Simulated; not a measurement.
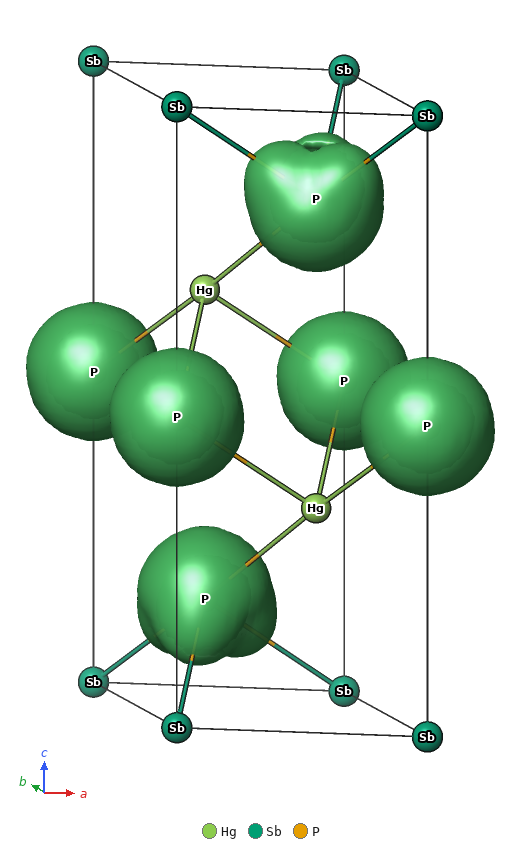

*Hg₂SbP₃. Isosurface of the electron localisation function at 0.75 (green), seen slightly off an axis. Only the valence region is drawn (cores and ρ < 0.01 e/Å³ removed). Sticks mark near contacts.*

Space group P-3m1; a cell that goes back to a database of computed crystals (as listed there, or changed since), not necessarily the ambient phase; started from the K2NaCl3-164 prototype, which need not be the ambient phase.

Level of theory: DFT, r2SCAN+rVV10, plane waves, PAW.

**Where are the electrons localised?**

The surface consists of three regions wrapped around P (the valence shell of each), counted in one cell of 6 atoms. Any copies at cell faces, edges or corners count once. Along the contacts the grid gives the following. Hg–P (2.70 Å): the ELF peaks at about 0.85 in the valence shell of P, 0.8 Å from its nucleus, and drops to about 0.25 between the two atoms. Sb–P (2.71 Å): the ELF peaks at about 0.85 in the valence shell of P, 0.8 Å from its nucleus, and is about 0.65 at the midpoint.

Cost: the r2SCAN+rVV10 single point behind this (6 atoms in its input) took 28 s of wall time on 2 threads of Arm Neoverse V2, with a peak memory of 0.94 GiB. Launch command: `dft run input.yaml --threads 2 --pin off --max-ram 2211MiB --backend cpu --events-out ev --progress --plain --runs-dir out`. The host was shared, and the program was a development build.
